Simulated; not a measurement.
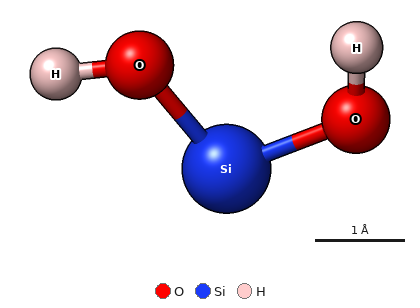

The structure as given in the input (ball-and-stick view, seen at a tilt).

SiH$_{2}$O$_{2}$: single-point calculation

System: SiH$_{2}$O$_{2}$.
Method: PBEsol/6-31G*, RKS, dispersion D3(BJ).

Input file:
```yaml
crystal:
  periodic: [false, false, false]
  atoms:
    - {symbol: O, position_ang: [-0.863570, 0.804770, 3.407960]}
    - {symbol: Si, position_ang: [-2.450380, 0.384020, 3.442310]}
    - {symbol: O, position_ang: [-2.959880, 1.350710, 4.695530]}
    - {symbol: H, position_ang: [-0.562930, 1.458400, 4.049170]}
    - {symbol: H, position_ang: [-3.890240, 1.289130, 4.924330]}
basis:
  gaussian:
    orbitals: "6-31G*"
    ghost_atoms: [{symbol: N, position_ang: [-0.162760, -0.507400, -0.231700]}, {symbol: S, position_ang: [0.168270, 0.954370, 0.610330]}, {symbol: H, position_ang: [0.015040, -1.300690, 0.375430]}, {symbol: H, position_ang: [-1.135990, -0.524720, -0.519210]}, {symbol: H, position_ang: [1.115440, 1.378440, -0.234860]}]
hamiltonian:
  xc: {name: PBEsol}
  dispersion: d3bj
```

Hardware: 1 thread of Intel Xeon @ 2.70GHz, 189 GiB of memory available, shared host.

Run as:
```bash
dft run run.yaml --threads 1 --pin off --max-ram 2610MiB --events-out events.jsonl --progress --plain --runs-dir runs
```

Log:
```
Functional definition: PBEsol
  name "PBEsol"
  exchange = pbesol_x
  correlation = pbesol_c
941 factors; their error is unknown
mean field evaluation 1: about -11959.3960 eV, gradient 7.3e1 eV
mean field evaluation 2: about -11915.6080 eV, gradient 1.6e2 eV
mean field evaluation 4: about -11968.4249 eV, gradient 6.2e0 eV
mean field evaluation 8: about -11968.5155 eV, gradient 1.1e-1 eV
mean field evaluation 16: about -11968.4730 eV, gradient 3.1e-5 eV
mean field -11968.47298461 eV, -439.8332696622 hartree, gradient 3.1e-5 eV, S^2 0.000000; 0 other end points of the search recorded, 0 dependent functions left out
reference -11968.47302073 eV, -439.8332709895 hartree; 16, 16 occupied and 77, 77 virtual orbitals, 941 factors
Total energy: -11968.49773827 eV, -439.8341793423 hartree
```

Summary:

```json
{"quantity": "outcome", "value": "converged"}
{"quantity": "total energy", "value": "−439.834179 hartree"}
{"quantity": "SCF energy", "value": "−439.833271 hartree"}
{"quantity": "dispersion energy", "value": "−0.000908 hartree"}
{"quantity": "basis functions", "value": "93"}
{"quantity": "SCF solution under orbital rotations", "value": "stable"}
{"quantity": "wall time", "value": "2.2 s"}
{"quantity": "peak memory", "value": "0.12 GiB"}
```
